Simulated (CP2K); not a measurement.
# BCl2 (SMILES Cl[B]Cl) at PM6

Aim: the energy change on altering one bond length of BCl2 at PM6, from 2 runs. 

The results are computed with CP2K 2026.2.

5 further runs of the same task are left out: 3 that didn't finish, 2 set aside as unsound or not needed.

## (1) The structure to begin with

The species is BCl2 (3 atoms), meant as a doublet with charge 0. SMILES: `Cl[B]Cl`. Geometry: relaxed at PBE0-D4/def2-TZVP.

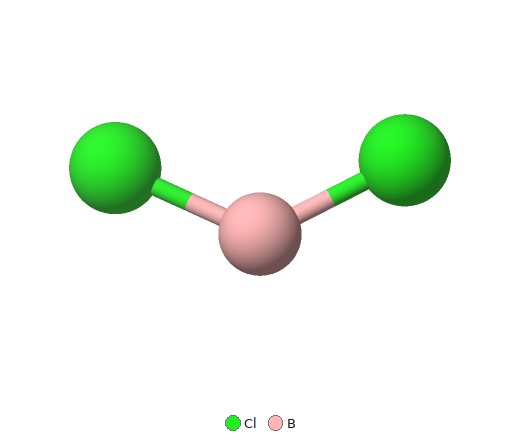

Viewed from a chosen angle; chlorine green, boron pink.

## (2) A single-point energy at PM6

File molecule.xyz:

```xyz
3

Cl     0.371500    -1.525600     0.030000
B     -0.463900    -0.050300    -0.256900
Cl     0.081500     1.511100     0.213700
```

File qs.inp:

```
&GLOBAL
  PROJECT_NAME qs
  RUN_TYPE ENERGY
  PRINT_LEVEL MEDIUM
&END GLOBAL

&FORCE_EVAL
  METHOD Quickstep
  &DFT
    MULTIPLICITY 2
    LSD T
    ! Quickstep
    &QS
      METHOD PM6
      EPS_DEFAULT 1.0E-10
      &SE
        &COULOMB
          CUTOFF [angstrom] 50
          RC_RANGE [angstrom] 0
        &END COULOMB
        &EXCHANGE
          CUTOFF [angstrom] 50
          RC_RANGE [angstrom] 0
        &END EXCHANGE
      &END SE
    &END QS
    ! isolated system
    &POISSON
      PERIODIC NONE
      POISSON_SOLVER ANALYTIC
    &END POISSON
    ! self-consistent field
    &SCF
      SCF_GUESS ATOMIC
      EPS_SCF 1.0E-07
      MAX_SCF 100
      &DIAGONALIZATION
        ALGORITHM STANDARD
      &END DIAGONALIZATION
      &MIXING
        METHOD DIRECT_P_MIXING
        ALPHA 0.4
      &END MIXING
    &END SCF
    ! extra output
    &PRINT
      &MOMENTS
        PERIODIC F
        REFERENCE COM
        MAX_MOMENT 1
      &END MOMENTS
      &MO ON
        ENERGIES T
        OCCUPATION_NUMBERS T
        NDIGITS 6
        &EACH
          QS_SCF 0
        &END EACH
        ADD_LAST NUMERIC
      &END MO
      &HIRSHFELD OFF
      &END HIRSHFELD
    &END PRINT
  &END DFT
  &SUBSYS
    ! vacuum box
    &CELL
      ABC 12.8 15 12.5
      PERIODIC NONE
    &END CELL
    &TOPOLOGY
      COORD_FILE_NAME molecule.xyz
      COORD_FILE_FORMAT XYZ
      &CENTER_COORDINATES
      &END CENTER_COORDINATES
    &END TOPOLOGY
  &END SUBSYS
&END FORCE_EVAL
```

Started as:

```console
OMP_NUM_THREADS=1 cp2k.psmp -i qs.inp > qs.out 2>&1
```

The program printed:

```text
CP2K| version string:                                       CP2K version 2026.2
[...]
 GLOBAL| Method name                                                        CP2K
[...]
 GLOBAL| Run type                                                         ENERGY
[...]
                             - Atoms:                                          3
[...]
                             - Spherical basis functions:                     22
[...]
 Number of electrons:                                                          9
[...]
     1 P_Mix/Diag. 0.40E+00    0.0     0.61496692       -19.1300632692 -1.91E+01
[...]
    20 DIIS/Diag.  0.23E-07    0.0     0.00000005       -20.7527906327 -7.46E-14
  *** SCF run converged in    20 steps ***
  Core-core repulsion energy [eV]:                            484.57328023597626
  Core Hamiltonian energy [eV]:                              -886.01440319755829
  Two-electron integral energy [eV]:                         -326.54205807764140
  Electronic energy [eV]:                                   -1049.28543223637894
  Total energy [eV]:                                         -564.71215200040285
  Atomic reference energy [eV]:                               563.75419504365368
  Heat of formation [kcal/mol]:                               -22.09101397228023
[...]
 SE_DIPOLE| Moment [Debye]          0.36460243       0.02309629       0.20005963
 SE_DIPOLE| Derivative [a.u.]       0.00000000       0.00000000       0.00000000
 ENERGY| Total FORCE_EVAL ( QS ) energy [hartree]            -20.752790632672706
[...]
```

It took 0.28 s on 1 thread of Arm Neoverse V1, shared host.

## (3) The distorted shape, same level

File molecule.xyz:

```xyz
3

Cl     0.098814    -2.306260    -0.205288
B     -0.736586    -0.830960    -0.492188
Cl     0.081500     1.511100     0.213700
```

File gas.inp:

```
&global
  project_name gas
  run_type ENERGY
  print_level MEDIUM
&end global

&force_eval
  method Quickstep
  &dft
    charge 0
    multiplicity 2
    spin_polarized T
    # Quickstep
    &qs
      method PM6
      eps_default 1.0E-10
      &se
        &coulomb
          cutoff [angstrom] 50
          rc_range [angstrom] 0
        &end coulomb
        &exchange
          cutoff [angstrom] 50
          rc_range [angstrom] 0
        &end exchange
      &end se
    &end qs
    &poisson
      periodic NONE
      poisson_solver ANALYTIC
    &end poisson
    # self-consistent field
    &scf
      scf_guess ATOMIC
      eps_scf 1.0E-07
      max_scf 100
      &diagonalization
        algorithm STANDARD
      &end diagonalization
      &mixing
        method DIRECT_P_MIXING
        alpha 0.4
      &end mixing
    &end scf
    &print
      &moments
        periodic F
        reference COM
        max_moment 1
      &end moments
      &mo ON
        energies T
        occupation_numbers T
        ndigits 6
        &each
          qs_scf 0
        &end each
        add_last NUMERIC
      &end mo
      &hirshfeld OFF
      &end hirshfeld
    &end print
  &end dft
  &subsys
    &cell
      abc [angstrom] 12.8 15.8 12.7
      periodic NONE
    &end cell
    &topology
      coord_file_name molecule.xyz
      coord_file_format XYZ
      &center_coordinates
      &end center_coordinates
    &end topology
  &end subsys
&end force_eval
```

Started as:

```console
OMP_NUM_THREADS=1 cp2k.psmp -i gas.inp -o gas.out
```

The program printed:

```text
CP2K| version string:                                       CP2K version 2026.2
[...]
 GLOBAL| Method name                                                        CP2K
[...]
 GLOBAL| Run type                                                         ENERGY
[...]
                             - Atoms:                                          3
[...]
                             - Spherical basis functions:                     22
[...]
 Number of electrons:                                                          9
[...]
     1 P_Mix/Diag. 0.40E+00    0.0     0.61640816       -19.2627730619 -1.93E+01
[...]
    53 DIIS/Diag.  0.68E-07    0.0     0.00000010       -20.6554320563 -4.97E-14
  *** SCF run converged in    53 steps ***
  Core-core repulsion energy [eV]:                            411.21179676781304
  Core Hamiltonian energy [eV]:                              -891.00095936920218
  Two-electron integral energy [eV]:                         -164.54745561013266
  Electronic energy [eV]:                                    -973.27468717426848
  Total energy [eV]:                                         -562.06289040645561
  Atomic reference energy [eV]:                               563.75419504365368
  Heat of formation [kcal/mol]:                                39.00241457457351
[...]
 SE_DIPOLE| Moment [Debye]          1.90367792       4.36055788       1.52034810
 SE_DIPOLE| Derivative [a.u.]       0.00000000       0.00000000       0.00000000
 ENERGY| Total FORCE_EVAL ( QS ) energy [hartree]            -20.655432056280095
[...]
```

Wall time 0.36 s (1 thread of Arm Neoverse V1, shared host).

## (4) Outcome

At PM6:

| quantity | value |
| --- | --- |
| first shape: total energy | -20.75279 Eh |
| first shape: dipole moment | 0.42 D |
| first shape: HOMO energy (highest over α and β) | -8.93 eV |
| first shape: heat of formation | -22.1 kcal/mol |
| distorted shape: total energy | -20.65543 Eh |
| distorted shape: dipole moment | 4.99 D |
| distorted shape: HOMO energy (highest over α and β) | -10.21 eV |
| distorted shape: heat of formation | 39.0 kcal/mol |
| energy change with the B2–Cl3 bond stretched from 1.720 to 2.579 Å | 2.649 eV |

**Reading.** With the B2–Cl3 bond stretched from 1.720 to 2.579 Å the energy rises by 2.65 eV (256 kJ/mol). The first shape isn't relaxed at this level, so the change isn't measured from a minimum.
